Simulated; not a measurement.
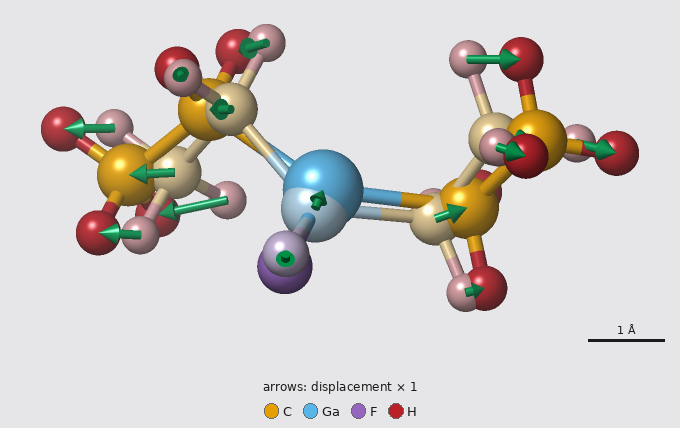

A relaxation of C4H10FGa (coarse preliminary run). The starting structure is drawn faded, the final one solid; green arrows show the displacements, at their true length. The two geometries are superimposed by the best rigid fit.

The picture is a ball-and-stick view, seen at a tilt.

The start comes from a force field.

Theory: RKS PBE-D4/def2-SVP. Set-up: force threshold 0.03 eV/Å; at most 200 steps.

Atoms of which element are displaced furthest, and by how much?

Answer. Hydrogen: up to 0.96 Å, against 0.62 Å for carbon.

What happened in the run?

Answer. The energy falls by 186.0 kJ/mol in 19 accepted moves (21 points after the start). Largest force component: 5.3 eV/Å at the start, 0.02 eV/Å at the end. The line search rejected the trial steps at points 18, 19 of the run, counted from 0. The forces were under the threshold at step 9 (counted from 0), but the run went on from there. The atom that moves furthest after the best rigid fit is an H atom (0.96 Å). Largest moves by element: H 0.96 Å, C 0.62 Å, F 0.32 Å, Ga 0.30 Å. Some distances before and after: C–Ga 1.717 → 1.983 Å, C–Ga 1.800 → 1.983 Å, F–Ga 1.685 → 1.794 Å, C–C 1.471 → 1.538 Å. Bond angles that change, for instance: Ga–C–C 94.8° → 112.6°, C–Ga–C 122.8° → 137.0°, Ga–C–H 117.3° → 106.0°. The run took 50 s on 4 threads of Arm Neoverse V2, on a shared host.
